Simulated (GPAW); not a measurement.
# one K atom in an Os chain: current against bias, fitted and tested on a withheld row

System: one K atom in an Os chain, 14 Os and 1 K in the cell. Cell as run: a = 9.000, b = 9.000, c = 35.772 Å, angles 90.0, 90.0, 90.0°, 15 atoms. From the study “Segments of K in an Os chain: a series of junctions”.

Method: GPAW LCAO, PAW setups; Landauer transmission from Green's functions with principal layers (ASE), zero bias; GPAW LCAO, PAW setups; Landauer transmission from Green's functions with principal layers (ASE), zero bias (GPAW 26.7.0). Settings shared by all rows: foreign atoms 1, DZP basis, RPBE, grid spacing 0.2 Å, smearing width 0.1 eV, energies (-3, 3, 0.075) eV, broadening 0.0001 eV, 10 k-points along the leads, period 11.4 Å, temperature 300 K. The geometry was built from estimated bond lengths and not relaxed, so the numbers describe this model structure. The run had no spin polarisation, so a magnetic state, which chains and small molecules with open shells often have, wasn't tested. Spin-orbit coupling is left out, which matters for the heavy atoms here. The currents use the zero-bias T(E) throughout, which holds only while the bias is small against the distance to the nearest feature. Within about eight thermal energies of the Fermi level ln T(E) bends sharply from one computed energy to the next, or the lead's channel count changes, so the thermal averages, above all the thermopower, rest on an interpolation that may be rough.

Current through one cell, from the zero-bias transmission, 1. The runs together.

Computed values, one withheld:

```csv
bias (V),current (μA)
0.1,1.52
0.2,3.04
0.5,7.63
1,?
1.5,23.60
2,32.31
```

Choose a law, fit it, and give the withheld current (bias = 1 V).

**Law.** With a transmission fixed at zero bias and a window split evenly, the current is odd in the bias: the first term is the conductance and the next ones follow the change of the transmission across the window. In symbols, I = c1 V + c3 V³ + c5 V⁵, with current in μA.

**Fit.** Least squares on 5 rows gives c1 = 15.1994, c3 = 0.2353 and c5 = 9.0034e-4.

```csv
bias (V),computed,fit,computed − fit
0.1,1.52,1.520,0.000
0.2,3.04,3.042,-0.002
0.5,7.63,7.629,0.001
1.5,23.60,23.600,0.000
2,32.31,32.310,0.000
```

In this fit the linear term is a conductance of 0.196 G₀ (G₀ = 77.48 μS).

**Prediction.** At bias = 1 V the law predicts 15.436 μA. The computed value is 15.43 μA, within one unit of its last digit of the prediction. The row lies between fitted rows, so this is an interpolation. The miss is of the size of the rounding of the printed values.

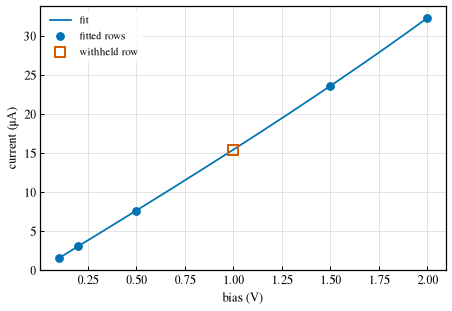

The rows, the fitted law and the withheld row.

Measured cost: 2.3 min on 2 threads of Arm Neoverse V2, shared host (GPAW, transmission, RPBE, LCAO, KOs14, 15 atoms, k-mesh 1×1×2, basis dzp, transverse mesh 1×1).

[Logs are printed without paths, hosts, clocks, repeated set-up lines and the standing remarks that a program may print on its own settings, such as how far it seeks lower states.]

[Hosts, paths, dates, database ids (printed as entryN), source tags and the programs' standing remarks are cut or masked in the printed files.]
